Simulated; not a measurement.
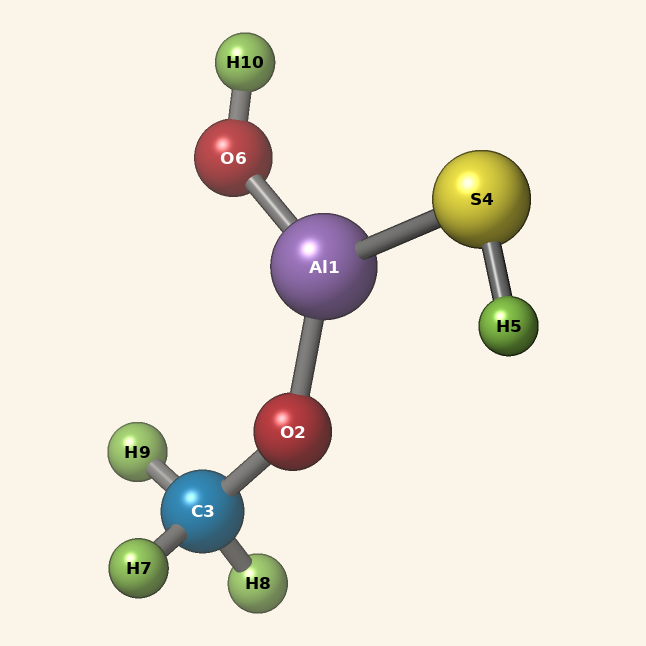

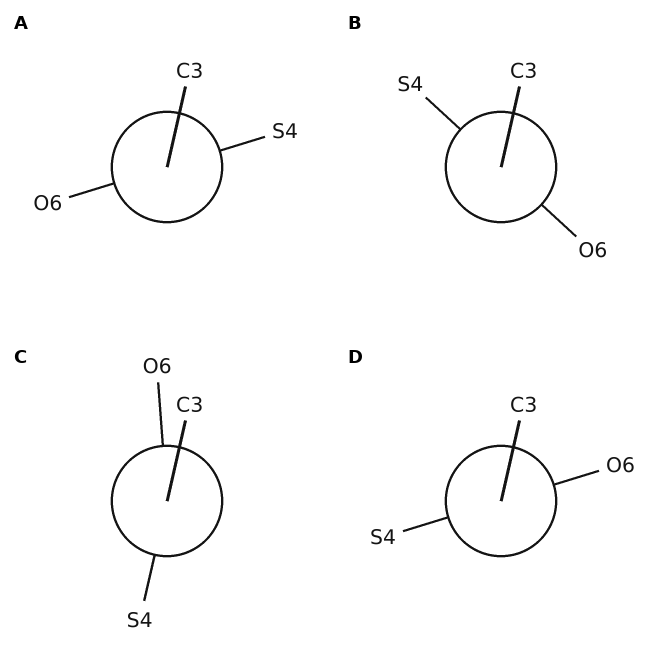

Distant atoms are faded towards the background colour. Bonds that would overlap in a projection are set slightly apart. The geometry was computed by an optimisation with PBE0-D4/def2-TZVP.

Which Newman projection shows the view along O2–Al1, with O2 in front?

C. The torsion angle C3–O2–Al1–S4 is 180°, antiperiplanar (anti).

Timing: the PBE0-D4/def2-TZVP run behind this (10 atoms in its input) took 2.9 min (wall time) on 4 threads of Intel Xeon at 2.5 GHz. The host was shared with other jobs. The program was a development build.
